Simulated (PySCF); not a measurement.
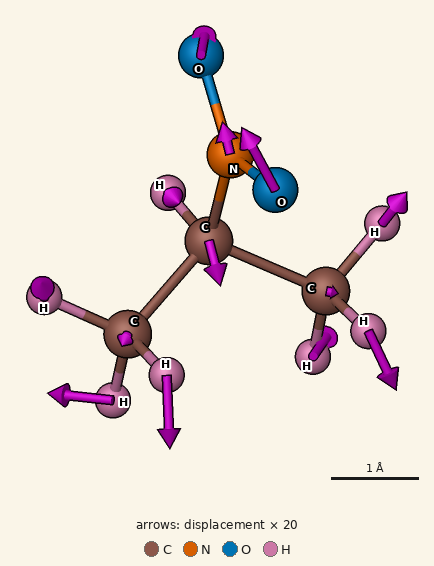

A relaxation of C3H7NO2. The starting structure is drawn; purple arrows show the displacements, 20 times their true length. The two geometries are superimposed by the best rigid fit.

A ball-and-stick model, seen at a tilt.

The start comes from GFN2-xTB.

The calculation used PBE0-D3(BJ)/def2-SVP geometry optimisation, gas phase in PySCF. 

What happened in the run?

Over 4 geometry steps the energy falls by 0.035 eV. The atom that moves furthest after the best rigid fit is an O atom (0.045 Å). Largest moves by element: O 0.045 Å, H 0.043 Å, C 0.028 Å, N 0.020 Å. Some distances before and after: C–N 1.486 → 1.511 Å, C–H 1.086 → 1.099 Å, C–C 1.523 → 1.517 Å. Bond angles that change, for instance: N–C–H 106.3° → 103.6°.

Cost: the PBE0-D3(BJ)/def2-SVP geometry optimisation behind this (13 atoms in its input) took 23 s of wall time on one thread of Arm Neoverse V1, with a peak memory of 0.51 GiB. The host was shared with other jobs, which can slow a run.
